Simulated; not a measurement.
**Geometry relaxation of B2H4F2 (charge −1) (part 1 of 2)**

B2H4F2, charge −1, multiplicity 2, computed with B3LYP/def2-SVP, UKS.

The geometry comes from this level: PBE0-D4/def2-TZVP. Figures and captions count atoms from 1; the log counts them from 0 in places.

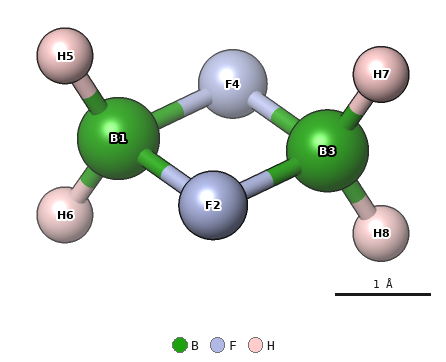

*The input geometry (ball-and-stick view, seen at a tilt; atoms are numbered from 1 in the order of the input).*

Bond lengths as drawn: B–F 1.54 Å and B–H 1.19 Å.

Results in brief:

- outcome: converged
- total energy: −251.668065 hartree
- basis functions: 76
- largest force: 0.010 eV/Å
- ⟨S²⟩: 0.752
- SCF solution under orbital rotations: stable
- hardware: 1 thread of Arm Neoverse V1, 24 GiB of memory available, shared host
- wall time: 2.7 min
- peak memory: 0.18 GiB

Input:
```yaml
crystal:
  periodic: [false, false, false]
  atoms:
    - {symbol: B, position_ang: [-0.488000, 0.947300, -0.293800]}
    - {symbol: F, position_ang: [0.637300, 0.536000, 0.670600]}
    - {symbol: B, position_ang: [0.488000, -0.947200, 0.293900]}
    - {symbol: F, position_ang: [-0.636800, -0.535900, -0.671100]}
    - {symbol: H, position_ang: [-0.036000, 1.557300, -1.210300]}
    - {symbol: H, position_ang: [-1.440200, 1.308400, 0.322000]}
    - {symbol: H, position_ang: [1.440200, -1.309100, -0.321600]}
    - {symbol: H, position_ang: [0.035400, -1.556800, 1.210300]}
basis:
  gaussian:
    orbitals: def2-SVP
total_charge: -1
magnetization:
  spin_polarized: true
  initial_magnetization: 1
hamiltonian:
  xc: {name: B3LYP}
relax: {}
```

Launch command:
```bash
dft run run.yaml --threads 1 --pin off --max-ram 3480MiB --events-out events.jsonl --progress --plain --runs-dir runs
```

What the program printed:
```
The last accepted step is kept in runs//last_step.txt (removed where the run ends without a failure and the disk answers)
Functional definition: B3LYP
  name "B3LYP"
  parameter a0 = 0.2
  parameter ax = 0.72
  parameter ac = 0.81
  exchange = (1 - a0 - ax)*slater_x + ax*b88_x + a0*exact_x
  correlation = (1 - ac)*vwn_rpa_c + ac*lyp_c
832 factors; integrals over basis functions are off by at most 2.0e-4 eV
mean field evaluation 1: about -6842.4930 eV, gradient 2.8e1 eV
mean field evaluation 2: about -6841.2799 eV, gradient 3.8e1 eV
mean field evaluation 4: about -6845.7408 eV, gradient 3.6e-1 eV
mean field evaluation 8: about -6845.7952 eV, gradient 5.4e-2 eV
mean field evaluation 16: about -6845.7952 eV, gradient 4.7e-5 eV
mean field -6845.79524079 eV, -251.5783348524 hartree, gradient 4.7e-5 eV, S^2 0.752113; 0 other end points of the search recorded, 0 dependent functions left out
the calculation of the forces begins
reference -6845.79550480 eV, -251.5783445544 hartree; 17, 16 occupied and 59, 60 virtual orbitals, 832 factors
relax step   1: F+E_penalty+E_count = -6845.79524079 eV  Δ(F+E_penalty+E_count) = +0.000e0 eV  max|allowed force component| = 2.289e0 eV/Å  Δτ_max = 0.0000 Å  (28 SCF iters, accepted)
these checks for a lower state are left out or cut short: starts, cluster_reference, orbital_swaps, neighbouring_geometries, increment
832 factors; integrals over basis functions are off by at most 2.3e-4 eV
mean field -6846.14867488 eV, -251.5913233154 hartree, gradient 9.2e-6 eV, S^2 0.752771; 0 other end points of the search recorded, 0 dependent functions left out
[... from here on the field's lines of each further geometry are left out, up to the last ...]
relax step   2: F+E_penalty+E_count = -6846.14867488 eV  Δ(F+E_penalty+E_count) = -3.534e-1 eV  max|allowed force component| = 1.018e0 eV/Å  Δτ_max = 0.0957 Å  (31 SCF iters, accepted)
relax step   3: F+E_penalty+E_count = -6846.25390387 eV  Δ(F+E_penalty+E_count) = -1.052e-1 eV  max|allowed force component| = 3.605e-1 eV/Å  Δτ_max = 0.0456 Å  (32 SCF iters, accepted)
relax step   4: F+E_penalty+E_count = -6846.26381898 eV  Δ(F+E_penalty+E_count) = -9.915e-3 eV  max|allowed force component| = 6.518e-2 eV/Å  Δτ_max = 0.0126 Å  (32 SCF iters, accepted)
relax step   5: F+E_penalty+E_count = -6846.26415881 eV  Δ(F+E_penalty+E_count) = -3.398e-4 eV  max|allowed force component| = 1.843e-2 eV/Å  Δτ_max = 0.0028 Å  (25 SCF iters, accepted)
relax step   6: F+E_penalty+E_count = -6846.26473270 eV  Δ(F+E_penalty+E_count) = -5.739e-4 eV  max|allowed force component| = 8.509e-2 eV/Å  Δτ_max = 0.0037 Å  (26 SCF iters, accepted)
relax step   7: F+E_penalty+E_count = -6846.27114238 eV  Δ(F+E_penalty+E_count) = -6.410e-3 eV  max|allowed force component| = 2.973e-1 eV/Å  Δτ_max = 0.0116 Å  (31 SCF iters, accepted)
relax step   8: F+E_penalty+E_count = -6846.51478906 eV  Δ(F+E_penalty+E_count) = -2.436e-1 eV  max|allowed force component| = 1.466e0 eV/Å  Δτ_max = 0.0943 Å  (32 SCF iters, accepted)
relax step   9: F+E_penalty+E_count = -6847.34133400 eV  Δ(F+E_penalty+E_count) = -8.265e-1 eV  max|allowed force component| = 2.111e0 eV/Å  Δτ_max = 0.2000 Å  (36 SCF iters, accepted)
relax step  10: F+E_penalty+E_count = -6847.86886618 eV  Δ(F+E_penalty+E_count) = -5.275e-1 eV  max|allowed force component| = 1.932e0 eV/Å  Δτ_max = 0.1950 Å  (36 SCF iters, accepted)
relax step  11: F+E_penalty+E_count = -6847.88349335 eV  Δ(F+E_penalty+E_count) = -1.463e-2 eV  max|allowed force component| = 2.225e0 eV/Å  Δτ_max = 0.1977 Å  (34 SCF iters, accepted)
relax step  12: F+E_penalty+E_count = -6848.16655698 eV  Δ(F+E_penalty+E_count) = -2.831e-1 eV  max|allowed force component| = 4.369e-1 eV/Å  Δτ_max = 0.1211 Å  (29 SCF iters, accepted)
relax step  13: F+E_penalty+E_count = -6848.18616366 eV  Δ(F+E_penalty+E_count) = -1.961e-2 eV  max|allowed force component| = 1.343e-1 eV/Å  Δτ_max = 0.0438 Å  (31 SCF iters, accepted)
relax step  14: F+E_penalty+E_count = -6848.19311619 eV  Δ(F+E_penalty+E_count) = -6.953e-3 eV  max|allowed force component| = 3.223e-2 eV/Å  Δτ_max = 0.0435 Å  (30 SCF iters, accepted)
relax step  15: F+E_penalty+E_count = -6848.19361508 eV  Δ(F+E_penalty+E_count) = -4.989e-4 eV  max|allowed force component| = 5.388e-2 eV/Å  Δτ_max = 0.0257 Å  (32 SCF iters, accepted)
relax step  16: F+E_penalty+E_count = -6848.19413667 eV  Δ(F+E_penalty+E_count) = -5.216e-4 eV  max|allowed force component| = 2.711e-2 eV/Å  Δτ_max = 0.0132 Å  (24 SCF iters, accepted)
relax step  17: F+E_penalty+E_count = -6848.19419530 eV  Δ(F+E_penalty+E_count) = -5.863e-5 eV  max|allowed force component| = 7.714e-3 eV/Å  Δτ_max = 0.0016 Å  (25 SCF iters, accepted)
relax step  18: F+E_penalty+E_count = -6848.19429021 eV  Δ(F+E_penalty+E_count) = -9.491e-5 eV  max|allowed force component| = 9.885e-3 eV/Å  Δτ_max = 0.0185 Å  (30 SCF iters, accepted)
relax step  19: F+E_penalty+E_count = -6848.19458570 eV  Δ(F+E_penalty+E_count) = -2.955e-4 eV  max|allowed force component| = 7.232e-3 eV/Å  Δτ_max = 0.0197 Å  (30 SCF iters, accepted)
relax step  20: F+E_penalty+E_count = -6848.19468874 eV  Δ(F+E_penalty+E_count) = -1.030e-4 eV  max|allowed force component| = 7.780e-3 eV/Å  Δτ_max = 0.0045 Å  (23 SCF iters, accepted)
relax step  21: F+E_penalty+E_count = -6848.20347627 eV  Δ(F+E_penalty+E_count) = -8.788e-3 eV  max|allowed force component| = 1.289e-1 eV/Å  Δτ_max = 0.1639 Å  (30 SCF iters, accepted)
relax step  22: F+E_penalty+E_count = -6848.20701751 eV  Δ(F+E_penalty+E_count) = -3.541e-3 eV  max|allowed force component| = 6.019e-2 eV/Å  Δτ_max = 0.0323 Å  (30 SCF iters, accepted)
relax step  23: F+E_penalty+E_count = -6848.20565565 eV  Δ(F+E_penalty+E_count) = +1.362e-3 eV  max|allowed force component| = 4.372e-1 eV/Å  Δτ_max = 0.1951 Å  (28 SCF iters, rejected (line search))
relax step  24: F+E_penalty+E_count = -6848.21679781 eV  Δ(F+E_penalty+E_count) = -9.780e-3 eV  max|allowed force component| = 8.506e-2 eV/Å  Δτ_max = 0.0976 Å  (29 SCF iters, accepted)
relax step  25: F+E_penalty+E_count = -6848.22471870 eV  Δ(F+E_penalty+E_count) = -7.921e-3 eV  max|allowed force component| = 1.009e-1 eV/Å  Δτ_max = 0.0960 Å  (30 SCF iters, accepted)
relax step  26: F+E_penalty+E_count = -6848.23114165 eV  Δ(F+E_penalty+E_count) = -6.423e-3 eV  max|allowed force component| = 1.133e-1 eV/Å  Δτ_max = 0.1360 Å  (28 SCF iters, accepted)
relax step  27: F+E_penalty+E_count = -6848.23333490 eV  Δ(F+E_penalty+E_count) = -2.193e-3 eV  max|allowed force component| = 8.635e-2 eV/Å  Δτ_max = 0.0469 Å  (31 SCF iters, accepted)
relax step  28: F+E_penalty+E_count = -6848.23483972 eV  Δ(F+E_penalty+E_count) = -1.505e-3 eV  max|allowed force component| = 5.811e-2 eV/Å  Δτ_max = 0.0414 Å  (30 SCF iters, accepted)
relax step  29: F+E_penalty+E_count = -6848.23528077 eV  Δ(F+E_penalty+E_count) = -4.410e-4 eV  max|allowed force component| = 3.707e-2 eV/Å  Δτ_max = 0.0243 Å  (31 SCF iters, accepted)
relax step  30: F+E_penalty+E_count = -6848.23551511 eV  Δ(F+E_penalty+E_count) = -2.343e-4 eV  max|allowed force component| = 1.832e-2 eV/Å  Δτ_max = 0.0090 Å  (25 SCF iters, accepted)
relax step  31: F+E_penalty+E_count = -6848.23562918 eV  Δ(F+E_penalty+E_count) = -1.141e-4 eV  max|allowed force component| = 1.655e-2 eV/Å  Δτ_max = 0.0234 Å  (31 SCF iters, accepted)
relax step  32: F+E_penalty+E_count = -6848.23574713 eV  Δ(F+E_penalty+E_count) = -1.179e-4 eV  max|allowed force component| = 2.301e-2 eV/Å  Δτ_max = 0.0235 Å  (32 SCF iters, accepted)
relax step  33: F+E_penalty+E_count = -6848.23593479 eV  Δ(F+E_penalty+E_count) = -1.877e-4 eV  max|allowed force component| = 3.111e-2 eV/Å  Δτ_max = 0.0561 Å  (30 SCF iters, accepted)
relax step  34: F+E_penalty+E_count = -6848.23604498 eV  Δ(F+E_penalty+E_count) = -1.102e-4 eV  max|allowed force component| = 3.032e-2 eV/Å  Δτ_max = 0.0193 Å  (24 SCF iters, accepted)
relax step  35: F+E_penalty+E_count = -6848.23621418 eV  Δ(F+E_penalty+E_count) = -1.692e-4 eV  max|allowed force component| = 2.961e-2 eV/Å  Δτ_max = 0.0399 Å  (30 SCF iters, accepted)
relax step  36: F+E_penalty+E_count = -6848.23631189 eV  Δ(F+E_penalty+E_count) = -9.771e-5 eV  max|allowed force component| = 3.117e-2 eV/Å  Δτ_max = 0.0381 Å  (31 SCF iters, accepted)
relax step  37: F+E_penalty+E_count = -6848.23638344 eV  Δ(F+E_penalty+E_count) = -7.155e-5 eV  max|allowed force component| = 2.882e-2 eV/Å  Δτ_max = 0.0240 Å  (32 SCF iters, accepted)
relax step  38: F+E_penalty+E_count = -6848.23646997 eV  Δ(F+E_penalty+E_count) = -8.653e-5 eV  max|allowed force component| = 3.030e-2 eV/Å  Δτ_max = 0.0272 Å  (31 SCF iters, accepted)
relax step  39: F+E_penalty+E_count = -6848.23656159 eV  Δ(F+E_penalty+E_count) = -9.163e-5 eV  max|allowed force component| = 2.422e-2 eV/Å  Δτ_max = 0.0281 Å  (32 SCF iters, accepted)
relax step  40: F+E_penalty+E_count = -6848.23662478 eV  Δ(F+E_penalty+E_count) = -6.319e-5 eV  max|allowed force component| = 2.129e-2 eV/Å  Δτ_max = 0.0336 Å  (32 SCF iters, accepted)
relax step  41: F+E_penalty+E_count = -6848.23665186 eV  Δ(F+E_penalty+E_count) = -2.707e-5 eV  max|allowed force component| = 1.694e-2 eV/Å  Δτ_max = 0.0198 Å  (31 SCF iters, accepted)
the calculation of the forces begins
reference -6848.23692022 eV, -251.6680649162 hartree; 17, 16 occupied and 59, 60 virtual orbitals, 831 factors
relax step  42: F+E_penalty+E_count = -6848.23666747 eV  Δ(F+E_penalty+E_count) = -1.561e-5 eV  max|allowed force component| = 7.919e-3 eV/Å  Δτ_max = 0.0007 Å  (21 SCF iters, accepted)
```

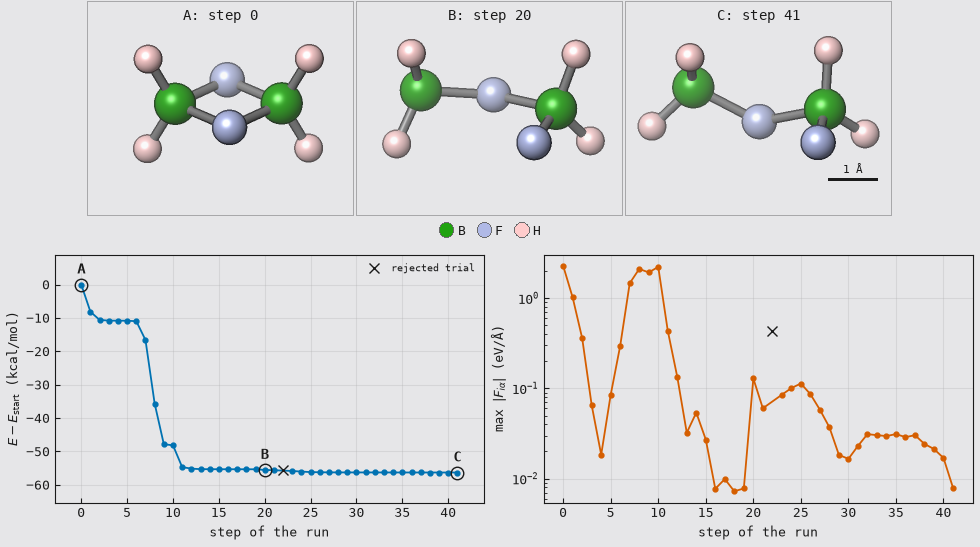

*Frames of the relaxation (ball-and-stick view, seen at a tilt) above the curves, on which the letters mark them (the first geometry is step 0 here and step 1 in the log).*

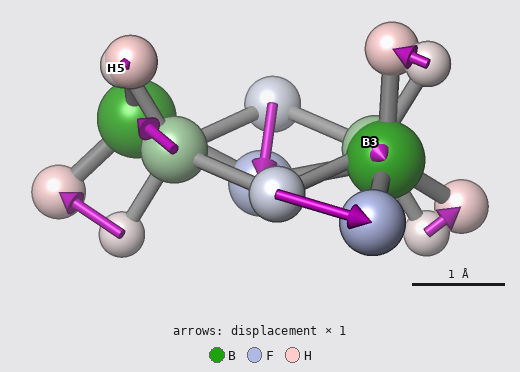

*Start (faint) and end (solid) with the displacements as pink arrows, at true length (ball-and-stick view, seen at a tilt). The two geometries are laid on each other by the best rigid fit.*

After 41 geometry steps the energy has fallen by 56.3 kcal/mol. Largest force component: 2.3 eV/Å at the start, 0.0079 eV/Å at the end. The line search rejected the trial step at point 22 (counted from 0) and went back. The largest move after the best rigid fit is that of F2, 1.18 Å. By element the largest moves are F 1.18 Å, H 0.91 Å, B 0.74 Å. Among the contacts that change: B1–F2 1.538 → 3.389 Å, F2–B3 1.538 → 1.386 Å, B3–F4 1.538 → 1.592 Å, B3–H7 1.190 → 1.228 Å. Bonds break: B1–F2 (1.54 → 3.39 Å). Among the angles that change: B1–F4–B3 91.9° → 130.1°, F2–B3–F4 88.1° → 105.1°, F4–B3–H8 110.0° → 101.8°. (Atoms are counted from 1 in the order of the input.)

```
831 factors; integrals over basis functions are off by at most 3.1e-4 eV
mean field -6848.23666747 eV, -251.6680556278 hartree, gradient 3.8e-5 eV, S^2 0.751788; 1 other end points of the search recorded, 0 dependent functions left out
the calculation of the forces begins
reference -6848.23692022 eV, -251.6680649162 hartree; 17, 16 occupied and 59, 60 virtual orbitals, 831 factors
Total energy: -6848.23692022 eV, -251.6680649162 hartree
Atom 0 at    -0.972573     1.015184    -0.815813 Å, force    -0.000412     0.007919     0.004383 eV/Å
Atom 1 at     1.381536    -0.126895     1.337685 Å, force    -0.003224    -0.005017    -0.004599 eV/Å
Atom 2 at     0.662400    -0.930306     0.467135 Å, force    -0.001159     0.006663     0.002150 eV/Å
Atom 3 at    -0.685551    -0.131563     0.182973 Å, force     0.002690    -0.001398    -0.000391 eV/Å
Atom 4 at     0.068859     1.524442    -1.186939 Å, force    -0.006278    -0.002321     0.000885 eV/Å
Atom 5 at    -1.884569     1.682216    -0.351705 Å, force     0.007339    -0.005740    -0.004540 eV/Å
Atom 6 at     1.191055    -1.072022    -0.631826 Å, force    -0.000530    -0.000422     0.002683 eV/Å
Atom 7 at     0.238744    -1.961055     0.998490 Å, force     0.001575     0.000315    -0.000572 eV/Å
Dipole moment:     0.264056    -0.214905     0.490650 e Å
```

Trajectory as extended XYZ (Å, eV, eV/Å), 26 of the 42 frames kept, from step=1 to step=42:
```
8
Properties=species:S:1:pos:R:3:forces:R:3 step=1 energy=-6845.79524
B    -0.4880    0.9473   -0.2938   -1.1807   2.2887  -0.7127
F     0.6373    0.5360    0.6706    0.3616   0.3026   0.3804
B     0.4880   -0.9472    0.2939    1.1823  -2.2886   0.7096
F    -0.6368   -0.5359   -0.6711   -0.3607  -0.3029  -0.3799
H    -0.0360    1.5573   -1.2103    0.1616   0.3778  -0.4545
H    -1.4402    1.3084    0.3220   -0.4911   0.2623   0.2576
H     1.4402   -1.3091   -0.3216    0.4896  -0.2620  -0.2562
H     0.0354   -1.5568    1.2103   -0.1626  -0.3779   0.4557
8
Properties=species:S:1:pos:R:3:forces:R:3 step=3 energy=-6846.25390
B    -0.5444    1.0565   -0.3278   -0.1904   0.3605  -0.1159
F     0.6267    0.5270    0.6597    0.1943   0.1562   0.2033
B     0.5444   -1.0564    0.3278    0.1891  -0.3591   0.1154
F    -0.6264   -0.5270   -0.6599   -0.1933  -0.1575  -0.2028
H    -0.0837    1.6793   -1.2625    0.0304  -0.0696   0.0273
H    -1.5156    1.4258    0.2999    0.0409  -0.0676   0.0157
H     1.5156   -1.4262   -0.2997   -0.0408   0.0677  -0.0157
H     0.0833   -1.6791    1.2625   -0.0301   0.0694  -0.0272
8
Properties=species:S:1:pos:R:3:forces:R:3 step=4 energy=-6846.26382
B    -0.5501    1.0672   -0.3314   -0.0425   0.0652  -0.0284
F     0.6327    0.5317    0.6661    0.0203   0.0034   0.0192
B     0.5501   -1.0671    0.3313    0.0406  -0.0619   0.0272
F    -0.6325   -0.5319   -0.6662   -0.0188  -0.0062  -0.0182
H    -0.0785    1.6780   -1.2664    0.0012  -0.0271   0.0218
H    -1.5188    1.4232    0.3049    0.0258  -0.0227  -0.0052
H     1.5187   -1.4234   -0.3048   -0.0257   0.0225   0.0052
H     0.0783   -1.6779    1.2663   -0.0010   0.0268  -0.0217
8
Properties=species:S:1:pos:R:3:forces:R:3 step=6 energy=-6846.26473
B    -0.5534    1.0674   -0.3344   -0.0479  -0.0331  -0.0492
F     0.6360    0.5298    0.6689    0.0249  -0.0851   0.0091
B     0.5533   -1.0665    0.3344    0.0325   0.0714   0.0414
F    -0.6342   -0.5304   -0.6674   -0.0167   0.0559  -0.0062
H    -0.0765    1.6755   -1.2663    0.0049   0.0039   0.0030
H    -1.5181    1.4205    0.3064    0.0028   0.0035   0.0052
H     1.5171   -1.4207   -0.3069    0.0028  -0.0077  -0.0050
H     0.0757   -1.6755    1.2653   -0.0034  -0.0088   0.0017
```
